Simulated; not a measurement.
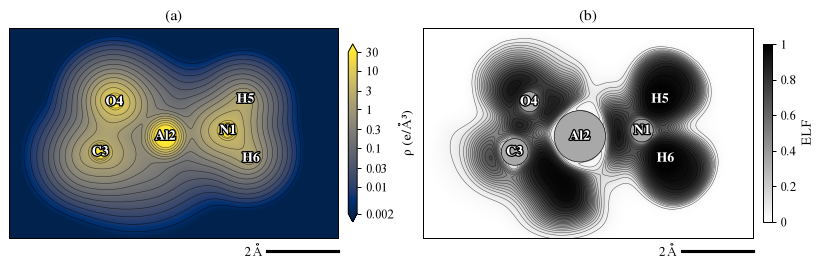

Figure. CH4AlNO (SMILES [NH2][Al]1[CH2][O]1). (a) total electron density; (b) electron localisation function on the plane of atoms Al2, C3 and O4. Grey discs cover the atomic cores in the ELF map.

Computed with RKS PBE0/def2-SVP.

Input file:

```
crystal:
  periodic: [false, false, false]
  atoms:
    - { symbol: "N", position_ang: [-0.6198, 1.8177, -0.3339] }
    - { symbol: Al, position_ang: [-0.4565, -0.023, -0.1035] }
    - { symbol: C, position_ang: [0.8192, -1.3107, 0.4563] }
    - { symbol: O, position_ang: [0.2445, -1.6549, -0.71] }
    - { symbol: H, position_ang: [-1.1031, 1.9894, -1.3025] }
    - { symbol: H, position_ang: [-1.3685, 2.1949, 0.3605] }
    - { symbol: H, position_ang: [0.615, -1.9844, 1.3146] }
    - { symbol: H, position_ang: [1.9613, -1.0861, 0.2627] }
basis:
  gaussian: { orbitals: def2-SVP }
hamiltonian:
  xc: pbe0
relax:
  f_tol: 0.02
  max_steps: 40
output:
  orbitals: {}
```

Run with:

```sh
dft run input.yaml --threads 1 --pin off --max-ram 2048MiB --backend cpu --events-out ev --progress --plain --runs-dir out
```

The fields are those of the run's last geometry, not of the input's.

### What does the map show?

The section cuts through N, Al, C, O and H sites.
C–O (1.47 Å): ρ is about 1.8 e/Å³ halfway, with its minimum of 1.6 e/Å³ about 0.6 Å from C; the ELF peaks at about 0.85 between the atoms, as expected for a polar covalent bond.
Al–O (1.72 Å): the density is about 0.83 e/Å³ at the midpoint; the ELF peaks at about 0.85 in the valence shell of O, 0.6 Å from its nucleus, and is about 0.30 at the midpoint.
Al–N (1.76 Å): the density is about 0.85 e/Å³ at the midpoint; the ELF peaks at about 0.90 in the valence shell of N, 0.7 Å from its nucleus, and is about 0.55 at the midpoint.
C–Al (1.89 Å): ρ at the midpoint is about 0.67 e/Å³; the ELF peaks at about 0.80 in the valence shell of C, 0.7 Å from its nucleus, and is about 0.50 at the midpoint.
N–H (1.01 Å): ρ is about 2.7 e/Å³ halfway; the ELF climbs to about 1 towards the hydrogen, as it does in any bond to H (an ordinary covalent bond to hydrogen).
The ELF also peaks beside O4, away from the bonds: lone-pair regions.

Run time: the PBE0/def2-SVP relaxation behind this (8 atoms in its input) took 27 s of wall time on one thread of Arm Neoverse V2, with a peak memory of 0.14 GiB. The host was shared, and the program was a development build.
